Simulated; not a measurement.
## Single-point calculation, with input and output: YZn

- system: YZn (2 atoms in the cell)
- method: DFT, r2SCAN, plane waves, PAW, no spin polarisation

The structure was built on a prototype by a generator; it need not be a known phase.

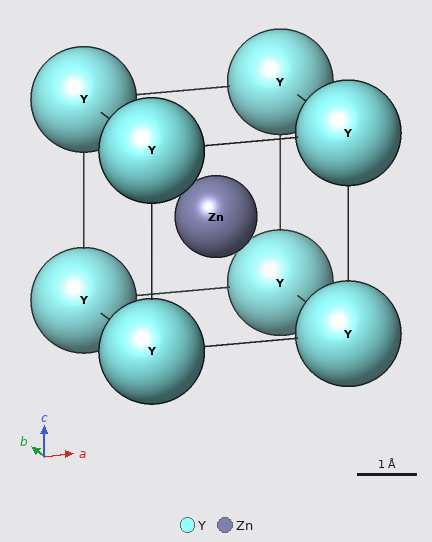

Fig. 1: The input geometry (spheres-only view of the cell of the calculation, seen slightly off an axis). An atom can appear more than once, as a periodic image.

**The input**
```yaml
crystal:
  lattice:
    - [3.57699841, 0.0, 0.0]
    - [0.0, 3.57699841, 0.0]
    - [0.0, 0.0, 3.57699841]
  atoms:
    - { symbol: "Y", position: [0.0, 0.0, 0.0] }
    - { symbol: Zn, position: [0.5, 0.5, 0.5] }
basis:
  ecutwfc: 500
  ecutrho_ratio: 4
kpoints:
  mp_grid: { grid: [10, 10, 10] }
hamiltonian:
  xc: r2scan
scf:
  occupations: { method: gaussian, width: 0.05 }
  initial_density: { chi_scale: 0.3 }
  mixing: { preconditioner: local_kerker }
output:
  forces: true
  stress: true
  write_density: true
  write_potential: true
  elf: true
  volumetric_format: npy
```

Run on 4 threads of Arm Neoverse V1, 24 GiB of memory available, shared host.

Run as:
```bash
dft run input.yaml --threads 4 --pin off --max-ram 9216MiB --backend cpu --events-out ev --progress --plain --runs-dir out
```

**The program's output**
```
Engine: dft, aarch64-unknown-linux-gnu
Pseudopotentials: kind: paw
Pseudopotential: Y, paw, valence charge 11, recommended cutoff 500 eV (meta_gga), Y.paw
Pseudopotential: Zn, paw, valence charge 12, recommended cutoff 500 eV (meta_gga), Zn.paw
Functional definition: r2SCAN
  parameter k0 = 0.174
  parameter k1 = 0.065
  parameter a1 = 4.9479
  exchange = r2scan_x(k0 = k0, k1 = k1, a1 = a1)
  correlation = r2scan_c
Crystal: 2 atoms, lattice volume = 45.767 Å³
Basis set: ecut = 500 eV, 1189 PW (Γ), exchange–correlation on 108×108×108 points (64 copies of the dense FFT grid, shifted against one another)
Bands: 16, of which v1, the nominal top of the filled ones, is band 12 counted from 1 (11 counted from 0)
Symmetry: 48 space group operations
Space group: Pm-3m (ITA 221), of the structure as read, at distance tolerance 3.6e-5 Å
k-points: 56 of 1000
Non-local potential: Y, projectors of the file, l = 0: 3, l = 1: 2, l = 2: 2, l = 3: 1
Non-local potential: Zn, projectors of the file, l = 0: 2, l = 1: 2, l = 2: 3, l = 3: 1
PAW form: soft (Blöchl's): semilocal exchange-correlation on the pseudo side does not see the compensation charge
PAW frozen core: Y, regenerated for the run's functional (the file was generated under x = pbe(κ = 0.804, μ = 0.2195149727645171), c = pbe(β = 0.06672455060314922))
PAW frozen core: Zn, regenerated for the run's functional (the file was generated under x = pbe(κ = 0.804, μ = 0.2195149727645171), c = pbe(β = 0.06672455060314922))
PAW one-centre angular grid: Y, 590 points (default); XC on 160 Gauss nodes
PAW one-centre angular grid: Zn, 590 points (default); XC on 261 of its mesh's 2673 points in the sphere
Initial density: superposition of atomic densities (chi_scale 0.3, normalization cell, long waves kept (reshape's long-wave potential 0.00 eV rms))
Initial wavefunctions: pseudopotential atomic-orbital guess
Functional: x = r2scan, c = r2scan; τ floored in thin density (d = 2e-4 eV/Å³)
SCF iter   1: F=—  HF=-7188.325549 eV  |F-HF|=—  |Δ(HF+E_count)|=         —  Δρ=1.67e-1  dr2=1.20e1  dr2_τ=6.47e-2  ethr=3.10e-3  ⟨swp⟩=5.7  Hψ=4219  notcnv=0
SCF iter   2: F=—  HF=-7186.984683 eV  |F-HF|=—  |Δ(HF+E_count)|=    1.34e0  Δρ=7.22e-2  dr2=7.82e-1  dr2_τ=5.09e-2  ethr=3.10e-3  ⟨swp⟩=3.2  Hψ=2658  notcnv=0  defer=4
SCF iter   3: F=—  HF=-7186.157448 eV  |F-HF|=—  |Δ(HF+E_count)|=   8.27e-1  Δρ=1.99e-2  dr2=2.13e-1  dr2_τ=2.56e-3  ethr=3.10e-3  ⟨swp⟩=2.1  Hψ=2003  notcnv=0  defer=14
SCF iter   4: F=—  HF=-7186.160136 eV  |F-HF|=—  |Δ(HF+E_count)|=   2.69e-3  Δρ=9.16e-3  dr2=3.95e-2  dr2_τ=3.61e-4  ethr=9.26e-4  ⟨swp⟩=2.0  Hψ=1999  notcnv=0  defer=13
SCF iter   5: F=—  HF=-7186.191073 eV  |F-HF|=—  |Δ(HF+E_count)|=   3.09e-2  Δρ=7.95e-3  dr2=1.94e-2  dr2_τ=1.51e-4  ethr=1.72e-4  ⟨swp⟩=2.1  Hψ=1547  notcnv=0  defer=13
SCF iter   6: F=—  HF=-7186.185663 eV  |F-HF|=—  |Δ(HF+E_count)|=   5.41e-3  Δρ=2.07e-3  dr2=1.42e-3  dr2_τ=3.14e-6  ethr=8.44e-5  ⟨swp⟩=2.5  Hψ=1818  notcnv=0  defer=13
SCF iter   7: F=—  HF=-7186.185290 eV  |F-HF|=—  |Δ(HF+E_count)|=   3.73e-4  Δρ=4.81e-4  dr2=8.13e-5  dr2_τ=1.31e-7  ethr=6.17e-6  ⟨swp⟩=2.0  Hψ=1237  notcnv=0  defer=13
SCF iter   8: F=—  HF=-7186.185274 eV  |F-HF|=—  |Δ(HF+E_count)|=   1.59e-5  Δρ=5.45e-5  dr2=1.20e-6  dr2_τ=1.51e-8  ethr=3.54e-7  ⟨swp⟩=2.0  Hψ=1294  notcnv=0  defer=13
SCF iter   9: F=-7186.185274 eV  HF=-7186.185274 eV  |F-HF|=8.51e-8  |Δ(HF+E_count)|=   2.73e-7  Δρ=1.55e-5  dr2=9.06e-8  dr2_τ=3.32e-10  ethr=4.35e-10  ⟨swp⟩=7.8  Hψ=6227  notcnv=0
SCF 1 converged in 9 iterations: F = -7186.185274 eV  dr2 = 9.06e-8
  greatest PAW one-centre occupation: 0.996 electrons in one spin orbital (limit 2), on the Y atom at site 0 (counted from 0), in its partial waves of l = 0
```

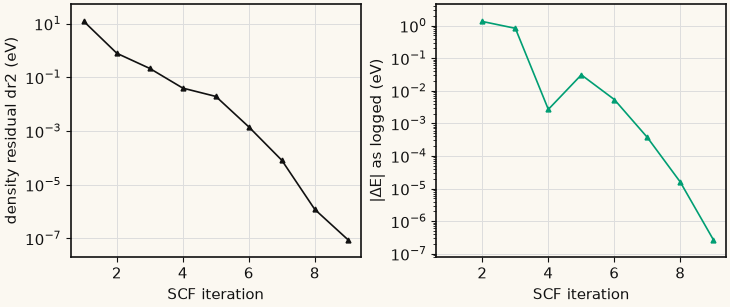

Fig. 2: Convergence of the self-consistent field: density residual dr2 and size of the energy change against the SCF iteration. The residual falls at every step.

```
SCF converged after 9 iterations
Free energy (F): -7186.185274 eV
Harris-Foulkes:  -7186.185274 eV  (|F-HF|=8.51e-8)
Internal energy: -7186.181486 eV  (E = F + TS)
E sigma→0 (E₀):  -7186.183380 eV
Entropy (-TS):   -0.003788 eV (-1.894 meV/atom)
Fermi energy:    10.333088 eV
--- Per-component energies (eV) ---
  E_band       = -77.798154
  E_kinetic    = 434.820456
  E_local      = -2265.092441  (includes V_loc(G=0)·N_el)
  E_nonlocal   = 660.766476
  E_hartree    = 901.566850
  E_xc         = -292.830444
  E_vxc        = -277.259001  (∫ρ·V_xc dr)
  E_paw        = -4685.541028  (= ΣΔE_a)
  E_vpaw       = -449.615661  (= ΣTr[D̂ρ^β])
  E_aug_tail   = -0.000045  (compensation charges beyond the density's cutoff)
  E_vtau       = 15.463333  (kinetic-family band-sum trace: ∫τ·v_τ [+ j·A + Jᵃ·Aᵃ] dr)
  E_ewald      = -1939.534738
  E_core_change = -0.336572  (= ΣΔE_core)
  E_smearing   = -0.003788  (= −TS)
  E_closure    = 0.000000  (closes the sum)
  Σ components = -7186.185274   (vs F -7186.185274, Δ=0.00e0)
--- Forces (eV/Å), atoms counted from 1 ---
  atom   1  Y      0.00000000     0.00000000    -0.00000000
  atom   2  Zn     0.00000000    -0.00000000     0.00000000
  max |Σ_I F_I| component: 3.18e-29 eV/Å
--- Stress (GPa, compression-positive) ---
       -0.633303       0.000000       0.000000
       -0.000000      -0.633303       0.000000
        0.000000       0.000000      -0.633303
  P = ⅓ Tr σ = -0.6333 GPa (-6.333 kbar)
--- Band table (eV; the first three rows and the last of 56) ---
  k-point 0: bands = ["-34.0526", "-13.2394", "-13.2394", "-13.2394", "2.9299", "3.0154", "3.0154", "3.2355", "3.2355", "3.2355", "10.4186", "10.4186", "14.8437", "14.8437", "14.8437", "15.1890"]
  k-point 1: bands = ["-34.0503", "-13.2730", "-13.2365", "-13.2365", "3.0219", "3.0296", "3.0877", "3.2320", "3.2320", "3.2374", "10.3578", "10.4604", "13.9708", "13.9708", "14.7562", "14.8557"]
  k-point 2: bands = ["-34.0443", "-13.3598", "-13.2289", "-13.2289", "3.0388", "3.0764", "3.2230", "3.2230", "3.2425", "3.5366", "9.9484", "10.5761", "13.1001", "13.1001", "14.3265", "14.8875"]
  k-point 55: bands = ["-33.9823", "-13.4796", "-13.4796", "-13.4796", "3.1297", "3.1297", "3.1297", "3.3681", "3.3681", "8.3177", "8.3177", "8.3177", "9.9088", "15.7616", "15.7616", "15.7616"]
```

**File rho_z.tsv**
```
# z_ang	rho[e/angstrom^3]
# format = dft-planar-average/11
# lattice	3.576998410	0.000000000	0.000000000
# lattice	0.000000000	3.576998410	0.000000000
# lattice	0.000000000	0.000000000	3.576998410
# sites	2
# site	39	0.000000000	0.000000000	0.000000000
# site	30	1.788499205	1.788499205	1.788499205
0.000000	6.173603e-1
0.132481	6.055872e-1
0.264963	5.657569e-1
0.397444	4.940786e-1
0.529926	4.013559e-1
0.662407	3.112342e-1
0.794889	2.450132e-1
0.927370	2.131080e-1
1.059851	2.166164e-1
1.192333	2.582969e-1
1.324814	3.643983e-1
1.457296	5.916575e-1
1.589777	9.489642e-1
1.722258	1.259558e0
1.854740	1.259558e0
1.987221	9.489642e-1
2.119703	5.916575e-1
2.252184	3.643983e-1
2.384666	2.582969e-1
2.517147	2.166164e-1
2.649628	2.131080e-1
2.782110	2.450132e-1
2.914591	3.112342e-1
3.047073	4.013559e-1
3.179554	4.940786e-1
3.312036	5.657569e-1
3.444517	6.055872e-1
```

**File v_z.tsv**
```
# z_ang	v_es[eV]	v_tot[eV]
# format = dft-planar-average/11
# xc	r2scan
# density_cutoff_ev	2000
# datasets	Y=:simpson_from_first_knot:soft:shift=0	Zn=:simpson_from_first_knot:soft:shift=0
# lattice	3.576998410	0.000000000	0.000000000
# lattice	0.000000000	3.576998410	0.000000000
# lattice	0.000000000	0.000000000	3.576998410
# sites	2
# site	39	0.000000000	0.000000000	0.000000000
# site	30	1.788499205	1.788499205	1.788499205
0.000000	-1.287871e0	-1.343087e1
0.132481	-1.011685e0	-1.307862e1
0.264963	-2.012640e-1	-1.203731e1
0.397444	1.087914e0	-1.031992e1
0.529926	2.738983e0	-8.212590e0
0.662407	4.567308e0	-5.923606e0
0.794889	6.249754e0	-3.841709e0
0.927370	7.238092e0	-2.522428e0
1.059851	7.347745e0	-2.379553e0
1.192333	6.928801e0	-3.199198e0
1.324814	6.329651e0	-4.352132e0
1.457296	5.704548e0	-5.494857e0
1.589777	5.189440e0	-6.442173e0
1.722258	4.904179e0	-6.968013e0
1.854740	4.904179e0	-6.968013e0
1.987221	5.189440e0	-6.442173e0
2.119703	5.704548e0	-5.494857e0
2.252184	6.329651e0	-4.352132e0
2.384666	6.928801e0	-3.199198e0
2.517147	7.347745e0	-2.379553e0
2.649628	7.238092e0	-2.522428e0
2.782110	6.249754e0	-3.841709e0
2.914591	4.567308e0	-5.923606e0
3.047073	2.738983e0	-8.212590e0
3.179554	1.087914e0	-1.031992e1
3.312036	-2.012640e-1	-1.203731e1
3.444517	-1.011685e0	-1.307862e1
```

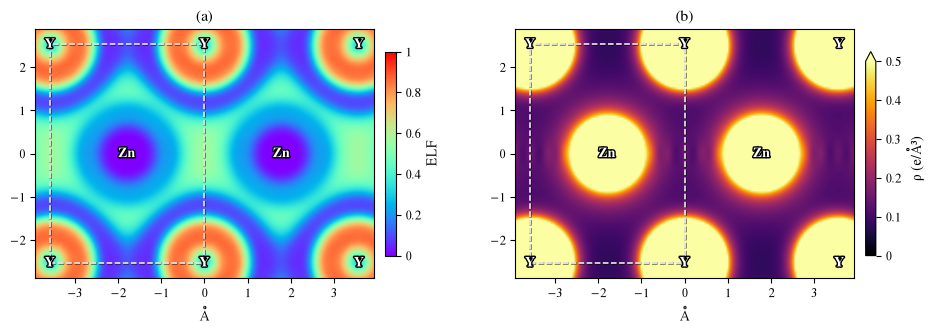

Fig. 3: (a) ELF; (b) valence pseudo-density on the (101̄) plane of the conventional cell. Y–Zn (3.10 Å): ρ is about 0.14 e/Å³ halfway; the ELF is about 0.20 at the midpoint; no localised pair between them. Away from the nuclei the density in this plane falls to 0.08 e/Å³ at its lowest. The strong features right at Y lie inside the PAW spheres (semicore, d or f shells) and say nothing about bonding. In a PAW calculation such maps are meaningful between the atoms, not at the nuclei.

**Results in brief**

```json
{"quantity": "outcome", "value": "converged"}
{"quantity": "space group (tolerance 0.01 Å)", "value": "Pm-3m (221)"}
{"quantity": "electrons treated", "value": "23"}
{"quantity": "free energy", "value": "−7186.1853 eV"}
{"quantity": "Fermi energy", "value": "10.333 eV"}
{"quantity": "pressure", "value": "−0.63 GPa"}
{"quantity": "largest force (length of the vector)", "value": "under 0.001 eV/Å"}
{"quantity": "wall time", "value": "3 s (CPU time 11 s)"}
{"quantity": "peak memory", "value": "0.44 GiB"}
```

**Remarks**

Settings chosen away from the usual ones: scf.initial_density.chi_scale = 0.3, scf.mixing.preconditioner = "local_kerker".
